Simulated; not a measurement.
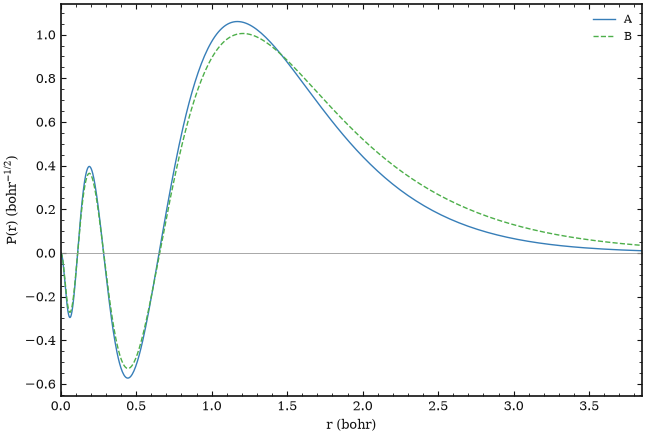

Two charge states of livermorium were computed: Lv²⁺ in [Rn] 5f14 6d10 7s1 7p3 (high spin); Lv⁸⁺ in [Xe] 4f14 5d10 5f14 6s1 6p6 6d9 (high spin). Theory: scalar-relativistic Kohn-Sham, PBE, spin-polarised, spherical densities, finite nucleus (computed with the in-house radial solver).

The plot shows P(r) = r R(r) of the 6d down orbital in both runs (large components where relativistic).

**Assign A and B.**

A is Lv⁸⁺ in [Xe] 4f14 5d10 5f14 6s1 6p6 6d9 (high spin) (⟨r⟩ = 1.28 bohr, eigenvalue −123.9 eV); B is Lv²⁺ in [Rn] 5f14 6d10 7s1 7p3 (high spin) (⟨r⟩ = 1.37 bohr, eigenvalue −44.7 eV). Fewer electrons screen less, so the orbital shrinks.

Of two timed runs behind this, the shorter took 0.31 s of wall time and the longer 0.33 s, on one thread (processor not recorded).
